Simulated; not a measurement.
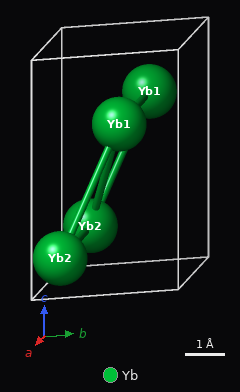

Starting structure of crystalline Yb (built on the hcp type). Style: ball-and-stick. Shown: the cell of the calculation, repeated 2 × 1 × 1 with one cell outlined, slightly off an axis.

Case: volume 43.849 Å^3/atom.

These are results of DFT HSE06, scalar-relativistic, plane waves, PAW, not measurements.

Input file:
```yaml
crystal:
  lattice:
    - [3.9974861294, 0.0, 0.0]
    - [-1.9987430647, 3.4619245394, 0.0]
    - [0.0, 0.0, 6.337088835]
  atoms:
    - { symbol: Yb, position: [0.3333333333, 0.6666666667, 0.75] }
    - { symbol: Yb, position: [0.6666666667, 0.3333333333, 0.25] }
basis:
  ecutwfc: 600
  ecutrho_ratio: 5
kpoints:
  mp_grid: { grid: [6, 6, 4] }
hamiltonian:
  xc: hse06
scf:
  occupations: { method: gaussian, width: 0.05 }
output:
  forces: true
  stress: true
  eigenvalues: true
relax:
  f_tol: 0.01
  max_steps: 40
  cell: { stress_tol: 0.1, fix: [volume] }
```

Predict the outcome.

The atoms keep their places relative to the cell (all moves are under 0.005 Å). The drawn cell changes at constant volume: a = b 3.997 → 3.986 Å (−0.3 %), c 6.337 → 6.374 Å (+0.6 %). Near-neighbour distances that change, for instance: Yb1–Yb1 3.997 → 3.986 Å, Yb1–Yb2 3.920 → 3.931 Å. The space group stays P6_3/mmc (No. 194). Over 2 accepted moves (3 points after the start) the energy falls by 0.6 meV per cell of the calculation. All forces vanish by symmetry, so only the cell relaxes. The pressure goes from 0.03 to 0.02 GPa. The SCF was repeated once at an unchanged geometry on a basis and grid sized afresh for the cell, which shifted the energy by less than 0.05 meV per cell of the calculation at most. The run took of the order of 9 core-minutes on a shared host.

Final geometry:

```xyz
2
Lattice="3.9859 0.0000 0.0000 -1.9929 3.4519 0.0000 0.0000 0.0000 6.3740" Properties=species:S:1:pos:R:3 pbc="T T T"
Yb    0.0000    2.3013    4.7805
Yb    1.9929    1.1506    1.5935
```
